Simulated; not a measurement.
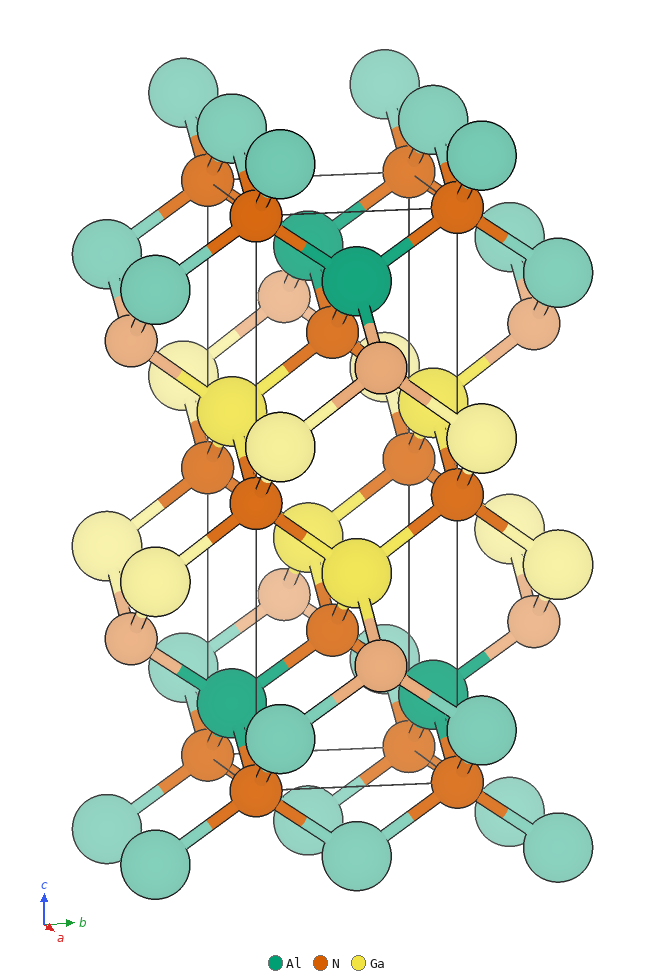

Ball-and-stick representation of a periodic structure, projected slightly off an axis. The wireframe shows the conventional unit cell. Every bond is drawn to its end, so some atoms lie outside the box, in fainter colours.

AlGaN$_{2}$, space group P-4m2 (No. 115), a = 3.14 Å, b = 3.14 Å, c = 8.85 Å, α = 90.00°, β = 90.00°, γ = 90.00°.

Electronic-structure method: difference of finished runs, DFT, r2SCAN, plane waves, PAW. Parameters: plane waves up to 500 eV.

### What does the calculation say: metal or gapped?

An insulator at this level, with a gap of 3.26 eV.

It goes back to a structure type filled with these elements by a generator (whether the compound takes this form wasn't checked). Earlier steps of the study may have refined or changed the cell and positions. It went into a calculation with the program.
